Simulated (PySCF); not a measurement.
Run report: CH4, geometry relaxation

CH4, computed with RKS PBE0-D4/def2-TZVP, density fitting (PySCF 2.14.0).

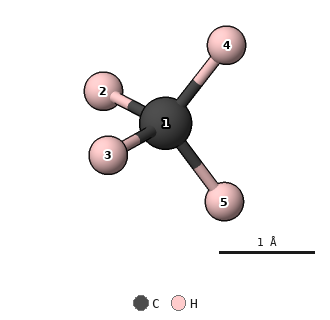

The starting structure (ball-and-stick view, seen at an oblique angle; atoms are numbered from 1 in the order of the input).

**Input file**
```python
import json, numpy as np
from pyscf import gto, scf, dft, mp, cc
EV, BOHR = 27.211386245988, 0.529177210903
mol = gto.M(atom="""
C 1.396844 -2.235805 0.597898
H 0.429762 -1.954123 0.183333
H 1.477282 -1.860435 1.617952
H 2.194520 -1.807059 -0.008687
H 1.491444 -3.321417 0.603584
""", basis="def2-tzvp", charge=0, spin=0, max_memory=8670, verbose=0)
def mean_field(mol, dm=None):
    mf = dft.RKS(mol, xc="pbe0").density_fit()
    mf.conv_tol = 1e-9; mf.grids.level = 4
    mf.kernel(dm0=dm)
    if not mf.converged: mf = mf.newton().run(mf.mo_coeff, mf.mo_occ)
    assert mf.converged
    return mf
def d4(mol):
    from pyscf.dispersion.dftd4 import DFTD4Dispersion
    real = gto.M(atom=[(mol.atom_pure_symbol(i), mol.atom_coord(i)) for i in range(5)], unit='B', charge=mol.charge, spin=None, basis='def2-svp', verbose=0)
    r = DFTD4Dispersion(real, xc="pbe0", atm=True).get_dispersion(grad=True); return r["energy"], r["gradient"]
def energy_and_gradient(mol, dm=None):
    mf = mean_field(mol, dm); e, g = d4(mol)
    return mf, (mf.e_tot + e) * EV, (mf.nuc_grad_method().kernel()[:5] + g) * EV / BOHR
out = {}
# rational-function steps on a BFGS-updated Hessian; the first Hessian (eV/A^2) comes from GFN2-xTB
H = np.load("h0.npy"); x = mol.atom_coords(unit="A").ravel(); dm = old = None; trust = 0.2; steps = []
for it in range(90):
    mol.set_geom_(x.reshape(-1, 3), unit="A"); mf, e, g = energy_and_gradient(mol, dm); g = g.ravel(); dm = mf.make_rdm1()
    print(f"relax step {it + 1}: E = {e:.6f} eV, largest force component {abs(g).max():.4f} eV/A", flush=True); steps.append([e, x.reshape(-1, 3).tolist(), (-g).reshape(-1, 3).tolist()])
    if abs(g).max() < 0.008: out['converged'] = True; break
    if old is not None:
        s, z = x - old[0], g - old[1]
        if s @ z > 1e-8: H = H + np.outer(z, z) / (s @ z) - np.outer(H @ s, H @ s) / (s @ H @ s)
        trust = max(0.03, trust / 2) if e > old[2] + 1e-4 else min(0.35, trust * 1.3)
    w, V = np.linalg.eigh(H); w = np.maximum(abs(w), 0.08); f = V.T @ g; M = np.diag(np.append(w, 0.0)); M[-1, :-1] = M[:-1, -1] = f
    dx = V @ (-f / (w - np.linalg.eigvalsh(M)[0])); big = np.linalg.norm(dx.reshape(-1, 3), axis=1).max(); dx *= min(1, trust / big)
    old = (x, g, e); x = x + dx
out.update(energy=e, forces=steps[-1][2], positions=steps[-1][1], steps=steps)
out['s2'] = mf.spin_square()[0]; out['nelec'] = mol.nelec
print(f"Total energy {out['energy']:.6f} eV, <S^2> {out['s2']:.4f}")
json.dump(out, open("out.json", "w"), default=float)
```

Run on 4 threads of AMD EPYC, 149 GiB of memory available, shared host.

Command:
```bash
OMP_NUM_THREADS=4 python run.py
```

**The program's output**
```
relax step 1: E = -1101.376742 eV, largest force component 0.0412 eV/A
relax step 2: E = -1101.376801 eV, largest force component 0.0038 eV/A
Total energy -1101.376801 eV, <S^2> 0.0000
```

**Trajectory as extended XYZ (Å, eV, eV/Å), 2 frames, from step=1 to step=2**
```
5
Properties=species:S:1:pos:R:3:forces:R:3 step=1 energy=-1101.37674
C     1.3968   -2.2358    0.5979    0.0412   0.0014   0.0253
H     0.4298   -1.9541    0.1833   -0.0032  -0.0050  -0.0128
H     1.4773   -1.8604    1.6180   -0.0030  -0.0022  -0.0058
H     2.1945   -1.8071   -0.0087   -0.0192   0.0024  -0.0021
H     1.4914   -3.3214    0.6036   -0.0158   0.0034  -0.0046
5
Properties=species:S:1:pos:R:3:forces:R:3 step=2 energy=-1101.37680
C     1.3979   -2.2358    0.5988   -0.0026  -0.0002  -0.0009
H     0.4307   -1.9549    0.1827    0.0038  -0.0014   0.0010
H     1.4774   -1.8603    1.6185   -0.0005   0.0012   0.0025
H     2.1936   -1.8063   -0.0092    0.0003   0.0007  -0.0017
H     1.4901   -3.3214    0.6034   -0.0009  -0.0003  -0.0008
```

**Key numbers**

| quantity | value |
| --- | --- |
| outcome | converged |
| total energy | −1101.3768 eV |
| largest force (length of the vector) at the end | 0.004 eV/Å |
| wall time | 1.8 s (CPU time 4.8 s) |
| peak memory | 0.56 GiB |
